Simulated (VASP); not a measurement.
# Band edges against the vacuum: H-terminated Si(111), part 2 of 3

Aim: ionisation energy and electron affinity of H-terminated Si(111), from a slab and a bulk run lined up through core potentials.

VASP 6.6.1, plane waves and PAW; the level of theory is named at each step.

So far, gap on the k-mesh (eV): step 3 (band edges of the bulk) 0.614.

## (4) Relaxing the slab

This step: PBE; plane waves and PAW (Si, H) (VASP 6.6.1).

System of this step: H-terminated Si(111). The cell holds 22 atoms: 20 Si and 2 H. Its edges and angles: a = 3.867 Å, b = 3.867 Å, c = 48.145 Å, α = 90.0°, β = 90.0°, γ = 60.0°. It derives from Si. 20 layers of Si at this functional's lattice, H on top and H below. Vacuum lies along c.

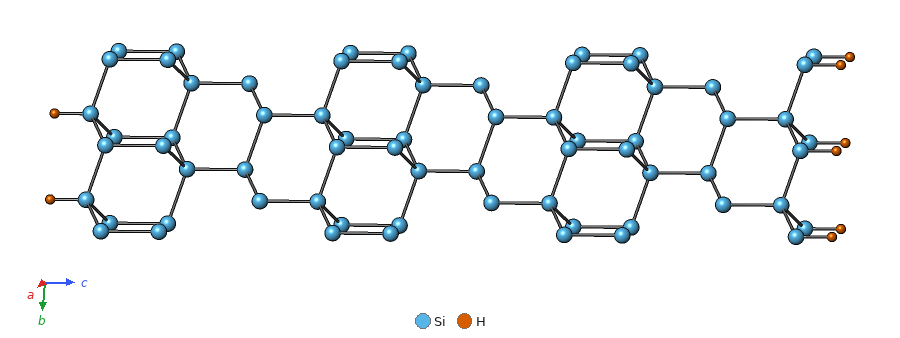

The cell of this step (silicon blue, hydrogen orange). 1×2×1 cells are drawn. Some periodic images of atoms are drawn too.

All atoms relax at the fixed cell.

The input, INCAR:

```
SYSTEM = Si10H
PREC = Normal
ENCUT = 320
EDIFF = 1E-05
NELM = 120
ISMEAR = 0
SIGMA = 0.03
LREAL = Auto
ALGO = Fast
GGA = PE
NBANDS = 63
LORBIT = 11
LWAVE = .FALSE.
LCHARG = .FALSE.
KPAR = 4
IBRION = 2
NSW = 60
ISIF = 2
EDIFFG = -0.03
POTIM = 0.4
MAXMIX = 40
IDIPOL = 3
LDIPOL = .TRUE.
DIPOL = 0.5 0.5 0.5
```

The input, POSCAR:

```
Si10H
1.0
    3.8669468306      0.0000000000      0.0000000000
    1.9334734153      3.3488741904      0.0000000000
    0.0000000000      0.0000000000     48.1454770087
Si H
20 2
Direct
    0.6666666700      0.6666666700      0.1966955300
    0.0000000000      0.0000000000      0.2130903600
    0.0000000000      0.0000000000      0.2622748700
    0.3333333300      0.3333333300      0.2786697100
    0.3333333300      0.3333333300      0.3278542200
    0.6666666700      0.6666666700      0.3442490500
    0.6666666700      0.6666666700      0.3934335600
    0.0000000000      0.0000000000      0.4098284000
    0.0000000000      0.0000000000      0.4590129100
    0.3333333300      0.3333333300      0.4754077500
    0.3333333300      0.3333333300      0.5245922500
    0.6666666700      0.6666666700      0.5409870900
    0.6666666700      0.6666666700      0.5901716000
    0.0000000000      0.0000000000      0.6065664400
    0.0000000000      0.0000000000      0.6557509500
    0.3333333300      0.3333333300      0.6721457800
    0.3333333300      0.3333333300      0.7213302900
    0.6666666700      0.6666666700      0.7377251300
    0.6666666700      0.6666666700      0.7869096400
    0.0000000000      0.0000000000      0.8033044700
    0.6666666700      0.6666666700      0.1661630600
    0.0000000000      0.0000000000      0.8338369400
```

The input, KPOINTS:

```
Automatic mesh
0
Gamma
9 9 1
0 0 0
```

The projector-augmented-wave data sets are Si and H (PBE family, release 64).

Launch:

```console
> mpirun -np 4 vasp_std
```

The program printed:

```text
[banner, memory and clock lines left out]
running    4 mpi-ranks, on    1 nodes
 distrk:  each k-point on    1 cores,    4 groups
 distr:  one band on    1 cores,    1 groups

 POSCAR found type information on POSCAR SiH
 POSCAR found :  2 types and      22 ions
 LDA part: xc-table for (Slater+PW92), standard interpolation
 POSCAR, INCAR and KPOINTS ok, starting setup
 FFT: planning ... GRIDC
 FFT: planning ... GRID_SOFT
 FFT: planning ... GRID
 WAVECAR not read
 entering main loop
       N       E                     dE             d eps       ncg     rms          rms(c)
DAV:   1     0.204167948898E+03    0.20417E+03   -0.22347E+04  1512   0.697E+02
DAV:   2    -0.961980398832E+02   -0.30037E+03   -0.28270E+03  1958   0.150E+02
DAV:   3    -0.116538263086E+03   -0.20340E+02   -0.19966E+02  1858   0.372E+01
DAV:   4    -0.117354237267E+03   -0.81597E+00   -0.81197E+00  2304   0.843E+00
DAV:   5    -0.117375756082E+03   -0.21519E-01   -0.21503E-01  2048   0.132E+00    0.161E+01
RMM:   6    -0.115777041847E+03    0.15987E+01   -0.76874E-01  1512   0.211E+00    0.970E+00
RMM:   7    -0.115024736654E+03    0.75231E+00   -0.20847E+00  1544   0.363E+00    0.763E-01
RMM:   8    -0.115025487569E+03   -0.75091E-03   -0.17995E-01  1546   0.124E+00    0.301E-01
RMM:   9    -0.115027919757E+03   -0.24322E-02   -0.44588E-02  1713   0.584E-01    0.310E-01
RMM:  10    -0.115028728090E+03   -0.80833E-03   -0.85823E-03  1852   0.253E-01    0.402E-01
RMM:  11    -0.115027573542E+03    0.11545E-02   -0.36795E-03  1516   0.150E-01    0.361E-01
RMM:  12    -0.115027594608E+03   -0.21066E-04   -0.85643E-04  1642   0.711E-02    0.388E-01
RMM:  13    -0.115027964156E+03   -0.36955E-03   -0.11132E-03  1535   0.708E-02    0.429E-01
RMM:  14    -0.115028156335E+03   -0.19218E-03   -0.29963E-04  1520   0.364E-02    0.466E-01
RMM:  15    -0.115028739321E+03   -0.58299E-03   -0.16715E-04  1444   0.290E-02    0.549E-01
RMM:  16    -0.115029133297E+03   -0.39398E-03   -0.21657E-04  1475   0.276E-02    0.655E-01
RMM:  17    -0.115029249696E+03   -0.11640E-03   -0.68591E-05  1316   0.171E-02    0.716E-01
RMM:  18    -0.115029255143E+03   -0.54476E-05   -0.11895E-05  1050   0.926E-03
   1 F= -.11502926E+03 E0= -.11502926E+03  d E =-.115029E+03
 curvature:   0.00 expect dE= 0.000E+00 dE for cont linesearch  0.000E+00
 trial: gam= 0.00000 g(F)=  0.790E-01 g(S)=  0.000E+00 ort = 0.000E+00 (trialstep = 0.100E+01)
 search vector abs. value=  0.790E-01
 bond charge predicted
       N       E                     dE             d eps       ncg     rms          rms(c)
DAV:   1    -0.115044350654E+03   -0.15101E-01   -0.10048E+00  1744   0.302E+00    0.926E-01
RMM:   2    -0.115053614160E+03   -0.92635E-02   -0.85191E-02  1530   0.929E-01    0.194E+00
RMM:   3    -0.115053217141E+03    0.39702E-03   -0.11295E-02  1582   0.382E-01    0.254E+00
RMM:   4    -0.115052141061E+03    0.10761E-02   -0.31904E-03  1634   0.184E-01    0.257E+00
RMM:   5    -0.115052423066E+03   -0.28200E-03   -0.10137E-03  1550   0.984E-02    0.296E+00
RMM:   6    -0.115052552449E+03   -0.12938E-03   -0.38589E-04  1655   0.559E-02    0.306E+00
RMM:   7    -0.115052801347E+03   -0.24890E-03   -0.85624E-05  1389   0.262E-02    0.300E+00
RMM:   8    -0.115052725050E+03    0.76297E-04   -0.62000E-04  1627   0.537E-02    0.257E+00
RMM:   9    -0.115051405448E+03    0.13196E-02   -0.22756E-03  1942   0.952E-02    0.183E+00
RMM:  10    -0.115050902453E+03    0.50299E-03   -0.15457E-03  1892   0.789E-02    0.120E+00
RMM:  11    -0.115050886387E+03    0.16066E-04   -0.16471E-03  1943   0.790E-02    0.612E-01
RMM:  12    -0.115051077857E+03   -0.19147E-03   -0.52841E-04  1711   0.453E-02    0.369E-01
RMM:  13    -0.115051292110E+03   -0.21425E-03   -0.20692E-04  1535   0.304E-02    0.277E-01
RMM:  14    -0.115051145709E+03    0.14640E-03   -0.27486E-05  1211   0.167E-02    0.264E-01
RMM:  15    -0.115051111286E+03    0.34424E-04   -0.78152E-06  1022   0.934E-03    0.263E-01
RMM:  16    -0.115051148525E+03   -0.37239E-04   -0.46755E-06  1012   0.643E-03    0.238E-01
RMM:  17    -0.115050785938E+03    0.36259E-03   -0.18999E-04  1528   0.208E-02    0.177E-01
RMM:  18    -0.115050508240E+03    0.27770E-03   -0.21946E-04  1627   0.221E-02    0.129E-01
RMM:  19    -0.115050458617E+03    0.49623E-04   -0.54508E-05  1296   0.134E-02    0.898E-02
RMM:  20    -0.115050411905E+03    0.46711E-04   -0.99390E-05  1410   0.171E-02    0.332E-02
RMM:  21    -0.115050396824E+03    0.15081E-04   -0.17665E-05  1091   0.860E-03    0.203E-02
RMM:  22    -0.115050431109E+03   -0.34285E-04   -0.96519E-06  1025   0.711E-03    0.212E-02
RMM:  23    -0.115050454890E+03   -0.23781E-04   -0.14404E-05  1051   0.688E-03    0.157E-02
RMM:  24    -0.115050470109E+03   -0.15219E-04   -0.14324E-05  1045   0.681E-03    0.237E-03
RMM:  25    -0.115050476679E+03   -0.65707E-05   -0.40333E-06   935   0.473E-03
   2 F= -.11505048E+03 E0= -.11505048E+03  d E =-.212215E-01
[...]
3 F= -.11505588E+03 E0= -.11505588E+03  d E =-.266286E-01
[...]
4 F= -.11505588E+03 E0= -.11505588E+03  d E =-.266224E-01
 curvature:  -0.34 expect dE=-0.101E-03 dE for cont linesearch -0.698E-05
 ZBRENT: accuracy reached
 trial: gam=-0.01236 g(F)=  0.294E-03 g(S)=  0.000E+00 ort = 0.127E-02 (trialstep = 0.934E+00)
 search vector abs. value=  0.275E-03
 bond charge predicted
       N       E                     dE             d eps       ncg     rms          rms(c)
DAV:   1    -0.115056052270E+03   -0.17559E-03   -0.23932E-03  1656   0.140E-01    0.226E-02
RMM:   2    -0.115056091570E+03   -0.39300E-04   -0.29381E-04  1533   0.447E-02    0.436E-02
RMM:   3    -0.115056067260E+03    0.24310E-04   -0.67263E-05  1424   0.231E-02    0.124E-02
RMM:   4    -0.115056061240E+03    0.60198E-05   -0.20274E-05  1094   0.120E-02
   5 F= -.11505606E+03 E0= -.11505606E+03  d E =-.183702E-03
 trial-energy change:   -0.000184  1 .order   -0.000183   -0.000260   -0.000106
 step:   1.5765(harm=  1.5765)  dis= 0.00242  next Energy=  -115.056097 (dE=-0.220E-03)
 reached required accuracy - stopping structural energy minimisation
```

Run time: 79 s. Hardware: 4 MPI ranks of Intel Xeon 6975P-C (Granite Rapids), shared host; peak memory 1.5 GiB.

OUTCAR, selected parts (step 4):

```text
  LATTYP: Found a hexagonal cell.
 ALAT       =     3.8669468306
 C/A-ratio  =    12.4505143509

 Subroutine GETGRP returns: Found 12 space group operations
 (whereof  6 operations were pure point group operations)

The static configuration has the point symmetry C_3v.
 The point group associated with its full space group is D_3d.

 Found     12 irreducible k-points:

   k-points           NKPTS =     12   k-points in BZ     NKDIM =     12   number of bands    NBANDS=     63

   dimension x,y,z NGX =    18 NGY =   18 NGZ =  216
   dimension x,y,z NGXF=    36 NGYF=   36 NGZF=  432

   ENCUT  =  320.0 eV  23.52 Ry    4.85 a.u.   5.64  5.64 70.22*2*pi/ulx,y,z

   NELECT =      82.0000    total number of electrons

 dipolmoment           0.000000      0.000000     -0.000000 electrons x Angstroem

 E-fermi :   2.2612

 k-point     1 :       0.0000    0.0000    0.0000
  band No.  band energies     occupation
    ...
     37       1.8733      2.00000
     38       1.9990      2.00000
     39       1.9990      2.00000
     40       2.1005      2.00000
     41       2.1005      2.00000
     42       3.6200      0.00000
     43       3.6698      0.00000
     44       3.7548      0.00000
     45       3.8677      0.00000
     46       4.0096      0.00000
    ...

 k-point     2 :       0.1111   -0.0000    0.0000
  band No.  band energies     occupation
    ...
     37       1.4806      2.00000
     38       1.6721      2.00000
     39       1.7726      2.00000
     40       1.8290      2.00000
     41       1.9392      2.00000
     42       4.2475      0.00000
     43       4.2961      0.00000
     44       4.3378      0.00000
     45       4.3783      0.00000
     46       4.4122      0.00000
    ...

  Total       -0.4847736     -0.4847736     -0.8769319      0.0000000      0.0000000     -0.0000000
  in kB       -1.2457389     -1.2457389     -2.2534811      0.0000000      0.0000000     -0.0000000
  external PRESSURE =      -1.5816530 kB  Pullay stress =       0.0000000 kB

  energy-cutoff  :      320.00
  volume of cell :      623.48
      direct lattice vectors                 reciprocal lattice vectors
     3.866946831  0.000000000  0.000000000     0.258601952 -0.149303907  0.000000000
     1.933473415  3.348874190  0.000000000     0.000000000  0.298607814  0.000000000
     0.000000000  0.000000000 48.145477009     0.000000000  0.000000000  0.020770383

 POSITION                                       TOTAL-FORCE (eV/Angst)
 -----------------------------------------------------------------------------------
      3.86695      2.23258      9.49120         0.000000     -0.000000      0.024340
      5.80042      3.34887     10.25603        -0.000000     -0.000000      0.002452
      3.86695      0.00000     12.62535        -0.000000     -0.000000     -0.011547
      1.93347      1.11629     13.41542        -0.000000     -0.000000     -0.012873
      1.93347      1.11629     15.78540         0.000000      0.000000     -0.003711
      3.86695      2.23258     16.57321        -0.000000     -0.000000     -0.002217
      3.86695      2.23258     18.94245        -0.000000     -0.000000      0.001083
      1.93347      3.34887     19.73188        -0.000000     -0.000000      0.002941
      0.00000      0.00000     22.09893        -0.000000     -0.000000      0.002717
      1.93347      1.11629     22.88992         0.000000     -0.000000      0.001727
      1.93347      1.11629     25.25556        -0.000000      0.000000     -0.001727
      3.86695      2.23258     26.04655        -0.000000      0.000000     -0.002717
      3.86695      2.23258     28.41360         0.000000     -0.000000     -0.002941
      0.00000      0.00000     29.20303         0.000000     -0.000000     -0.001083
      0.00000      0.00000     31.57226         0.000000     -0.000000      0.002217
      1.93347      1.11629     32.36008        -0.000000     -0.000000      0.003711
      1.93347      1.11629     34.73005         0.000000      0.000000      0.012873
      3.86695      2.23258     35.52013         0.000000      0.000000      0.011547
      3.86695      2.23258     37.88945         0.000000      0.000000     -0.002452
      3.86695      0.00000     38.65428        -0.000000      0.000000     -0.024340
      3.86695      2.23258      7.98487         0.000000     -0.000000      0.012413
      5.80042      3.34887     40.16061        -0.000000     -0.000000     -0.012413
 -----------------------------------------------------------------------------------
    total drift:                               -0.000002     -0.000001     -0.000010

  FREE ENERGIE OF THE ION-ELECTRON SYSTEM (eV)
  ---------------------------------------------------
  free  energy   TOTEN  =      -115.0560612402 eV

  energy  without entropy=     -115.0560612402  energy(sigma->0) =     -115.05606124

 vacuum level on the upper side and lower side of the slab         6.517         6.517

 total charge
# of ion       s       p       d       tot
------------------------------------------
    1        0.742   0.960   0.000   1.702
    2        0.746   0.946   0.000   1.693
    3        0.749   0.932   0.000   1.681
    4        0.751   0.931   0.000   1.681
    5        0.751   0.931   0.000   1.681
    6        0.751   0.931   0.000   1.682
    7        0.751   0.930   0.000   1.681
    8        0.751   0.931   0.000   1.682
    9        0.751   0.930   0.000   1.681
   10        0.751   0.931   0.000   1.682
   11        0.751   0.931   0.000   1.682
   12        0.751   0.930   0.000   1.681
   13        0.751   0.931   0.000   1.682
   14        0.751   0.930   0.000   1.681
   15        0.751   0.931   0.000   1.682
   16        0.751   0.931   0.000   1.681
   17        0.751   0.931   0.000   1.681
   18        0.749   0.932   0.000   1.681
   19        0.746   0.946   0.000   1.693
   20        0.742   0.960   0.000   1.702
   21        0.560   0.012   0.000   0.572
   22        0.560   0.012   0.000   0.572
--------------------------------------------------
tot         16.110  18.729   0.000  34.839

[... 1 part as in an earlier step ...]

[... 7 further parts left out ...]
```

CONTCAR:

```
Si10H
   1.00000000000000
     3.8669468305999999    0.0000000000000000    0.0000000000000000
     1.9334734152999999    3.3488741904000001    0.0000000000000000
     0.0000000000000000    0.0000000000000000   48.1454770086999986
  Si              H
    20     2
Direct
     0.6666666699999979    0.6666666699999979    0.1971358404073131
     1.0000000000000000    1.0000000000000000    0.2130217003048183
     1.0000000000000000    0.0000000000000000    0.2622332924650453
     0.3333333300000021    0.3333333300000021    0.2786434692160140
     0.3333333300000021    0.3333333300000021    0.3278688288856221
     0.6666666699999979    0.6666666699999979    0.3442319978567189
     0.6666666699999979    0.6666666699999979    0.3934418841452481
     0.0000000000000000    1.0000000000000000    0.4098386963733322
     0.0000000000000000    0.0000000000000000    0.4590031846089027
     0.3333333300000021    0.3333333300000021    0.4754324057347817
     0.3333333300000021    0.3333333300000021    0.5245675942652184
     0.6666666699999979    0.6666666699999979    0.5409968153910972
     0.6666666699999979    0.6666666699999979    0.5901613036266680
     0.0000000000000000    0.0000000000000000    0.6065581158547519
     0.0000000000000000    0.0000000000000000    0.6557680021432811
     0.3333333300000021    0.3333333300000021    0.6721311711143779
     0.3333333300000021    0.3333333300000021    0.7213565307839860
     0.6666666699999979    0.6666666699999979    0.7377667075349547
     0.6666666699999979    0.6666666699999979    0.7869782996951817
     1.0000000000000000    0.0000000000000000    0.8028641595926869
     0.6666666699999979    0.6666666699999979    0.1658488445550861
     1.0000000000000000    1.0000000000000000    0.8341511554449138
```

The run keeps the 12 symmetry operations of its start, so it cannot find a distortion of lower symmetry.

Relaxation path:

```
step  energy less that of the first step (eV)  largest force (eV/Å)
   1                                   0.0000                0.7897
   2                                  -0.0212                0.3177
   3                                  -0.0266                0.0408
   4                                  -0.0266                0.0400
   5                                  -0.0268                0.0243
```

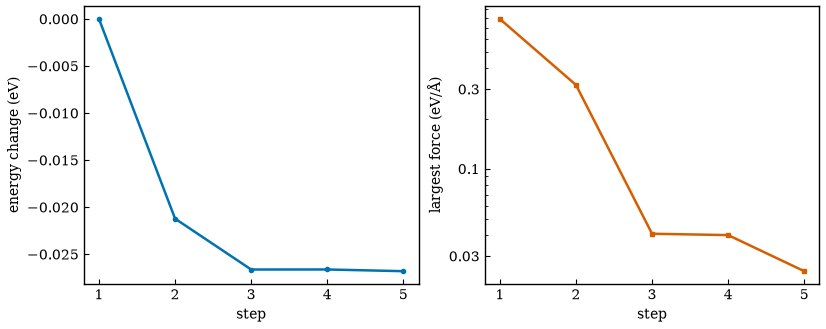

Energy and largest force along the relaxation.

The atoms that moved most (Å):

```
atom     dx     dy      dz  length
Si20  0.000  0.000  -0.021   0.021
 Si1  0.000  0.000   0.021   0.021
 H22  0.000  0.000   0.015   0.015
 H21  0.000  0.000  -0.015   0.015
```

Final coordinates:

```cif
data_structure
_symmetry_space_group_name_H-M 'P 1'
_symmetry_Int_Tables_number 1
_cell_length_a 3.8669
_cell_length_b 3.8669
_cell_length_c 48.1455
_cell_angle_alpha 90.000
_cell_angle_beta 90.000
_cell_angle_gamma 60.000
_cell_volume 623.48
loop_
_atom_site_label
_atom_site_type_symbol
_atom_site_fract_x
_atom_site_fract_y
_atom_site_fract_z
_atom_site_occupancy
Si1 Si 0.66667 0.66667 0.19714 1
Si2 Si 0.00000 0.00000 0.21302 1
Si3 Si 0.00000 0.00000 0.26223 1
Si4 Si 0.33333 0.33333 0.27864 1
Si5 Si 0.33333 0.33333 0.32787 1
Si6 Si 0.66667 0.66667 0.34423 1
Si7 Si 0.66667 0.66667 0.39344 1
Si8 Si 0.00000 0.00000 0.40984 1
Si9 Si 0.00000 0.00000 0.45900 1
Si10 Si 0.33333 0.33333 0.47543 1
Si11 Si 0.33333 0.33333 0.52457 1
Si12 Si 0.66667 0.66667 0.54100 1
Si13 Si 0.66667 0.66667 0.59016 1
Si14 Si 0.00000 0.00000 0.60656 1
Si15 Si 0.00000 0.00000 0.65577 1
Si16 Si 0.33333 0.33333 0.67213 1
Si17 Si 0.33333 0.33333 0.72136 1
Si18 Si 0.66667 0.66667 0.73777 1
Si19 Si 0.66667 0.66667 0.78698 1
Si20 Si 0.00000 0.00000 0.80286 1
H21 H 0.66667 0.66667 0.16585 1
H22 H 0.00000 0.00000 0.83415 1
```

Numbers from this step:

- electronic cycles: 54
- electrons: 82
- free energy (TOTEN): -115.0561 eV
- Fermi energy: 2.261 eV
- dipole moment: 0, 0, 0 e·Å
- gap on the k-mesh: 0.7446 eV
- least direct gap on the k-mesh: 1.520 eV

The run ended after 5 ionic steps, 0.027 eV below its first step, once the forces on the free atoms met EDIFFG = -0.03.

(Part 2 of 3 ends here.)

[Lines on the potential files, build, host, timing and source positions are cut from VASP's logs without a mark.]

[Logs are printed without paths, hosts, clocks, repeated set-up lines and the standing remarks that a program may print on its own settings, such as how far it seeks lower states.]

[Hosts, paths, dates, database ids (printed as entryN), source tags and the programs' standing remarks are cut or masked in the printed files.]

[Runs that stopped without an error message from VASP are left out.]

[In band tables of VASP the shares of atoms and orbitals are scaled to a sum of 1 inside the atoms' spheres.]
